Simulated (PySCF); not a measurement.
EPR calculation of SiHClO2F

System: SiHClO2F, multiplicity 2, SMILES [O][Si](O)(F)Cl.
Method: UKS BHandHLYP, IGLO-III on Cl F O Si, pcH-1 on H, non-relativistic, mean-field spin-orbit, GIAO (PySCF 2.14.0).

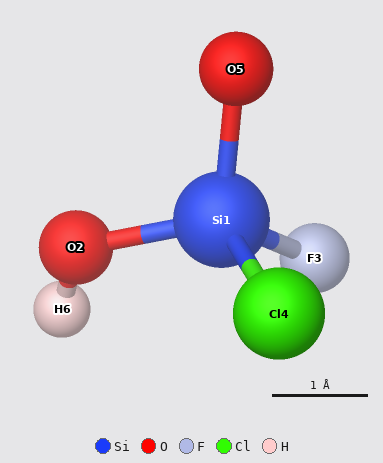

The structure as given in the input (ball-and-stick view, seen at a tilt; atoms are numbered from 1 in the order of the input). Bond lengths as drawn: Cl–Si 2.03 Å, F–Si 1.61 Å, H–O 0.96 Å and O–Si 1.63 to 1.66 Å.

**Input file**
```
{"job": {"kind": "epr", "xc": "BHandHLYP"}, "charge": 0, "multiplicity": 2}
Si    -0.288175    -0.121563     0.070470
O      1.251684     0.328964     0.345854
F     -0.301406    -1.139181    -1.173651
Cl    -1.576365     1.395955    -0.338496
O     -0.944524    -0.764305     1.453456
H      1.879977     0.267975    -0.380655
```

The first line tells a small driver script what to run in PySCF; the rest is the geometry in Å.

Machine: 1 CPU thread, shared host.

Launched with:
```bash
OMP_NUM_THREADS=1 python <driver script> task.json out
```

**The program's output**
```
UKS, coarse grid
  cycle   1  E = -1000.43326393  |g| = 8.05e-01
  cycle   2  E = -1000.06767003  |g| = 1.29e+00
  cycle   3  E = -1000.73214770  |g| = 1.38e-01
  cycle   4  E = -1000.74486784  |g| = 1.18e-01
  cycle   5  E = -1000.75274894  |g| = 2.77e-02
  cycle   6  E = -1000.75461918  |g| = 1.10e-02
  cycle   7  E = -1000.75481242  |g| = 6.30e-03
  cycle   8  E = -1000.75488261  |g| = 3.96e-03
  cycle   9  E = -1000.75492662  |g| = 2.71e-03
  cycle  10  E = -1000.75495836  |g| = 1.76e-03
  cycle  11  E = -1000.75497886  |g| = 1.03e-03
  cycle  12  E = -1000.75498734  |g| = 6.91e-04
UKS, final grid
  cycle   1  E = -1000.75497002  |g| = 6.48e-04
  cycle   2  E = -1000.75497176  |g| = 6.28e-04
  cycle   3  E = -1000.75497272  |g| = 5.83e-04
  cycle   4  E = -1000.75497990  |g| = 5.23e-04
  cycle   5  E = -1000.75499092  |g| = 4.20e-04
  cycle   6  E = -1000.75499985  |g| = 3.20e-04
  cycle   7  E = -1000.75500326  |g| = 2.44e-04
  cycle   8  E = -1000.75500568  |g| = 1.35e-04
  cycle   9  E = -1000.75500610  |g| = 7.62e-05
  cycle  10  E = -1000.75500619  |g| = 2.36e-05
  cycle  11  E = -1000.75500619  |g| = 1.31e-05
E = -1000.75500619 Eh   <S^2> = 0.7541 (exact 0.7500)
g shifts (ppm)      1          2          3
  rmc          -298       -298       -298
  gc            -15         46         50
  oz_so         620       7934      56727
  total         309       7682      56482
hyperfine (MHz)  atom isotope    a_iso     a_fc   dipolar eigenvalues
    0  29Si      50.53      50.53     -1.92      0.70      1.22
    1   17O      -3.03      -3.03     -3.84      1.68      2.17
    2   19F      -9.96      -9.96     -5.17     -1.47      6.64
    3  35Cl       6.17       6.17    -10.80    -10.25     21.05
    4   17O     -56.44     -56.44   -266.76    131.78    134.98
    5    1H      -0.41      -0.41     -2.39     -1.70      4.09
```

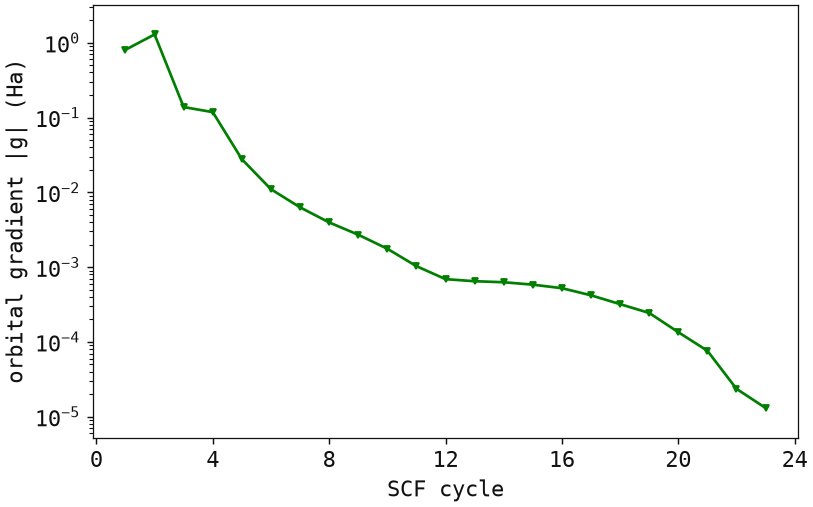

Convergence of the self-consistent field: orbital gradient |g| against the SCF cycle. All cycles printed in the log are drawn one after another.

**Key numbers**

- outcome: converged
- total energy: −1000.755006 hartree
- ⟨S²⟩: 0.754
- isotropic g: 2.0238
- wall time: 60 s
- peak memory: 0.64 GiB

Checks after the run noted: orbitally degenerate or nearly so: second-order g, spin-orbit hyperfine and D do not apply.

Hardware used: one thread of Arm Neoverse N1. The machine was shared with other jobs.
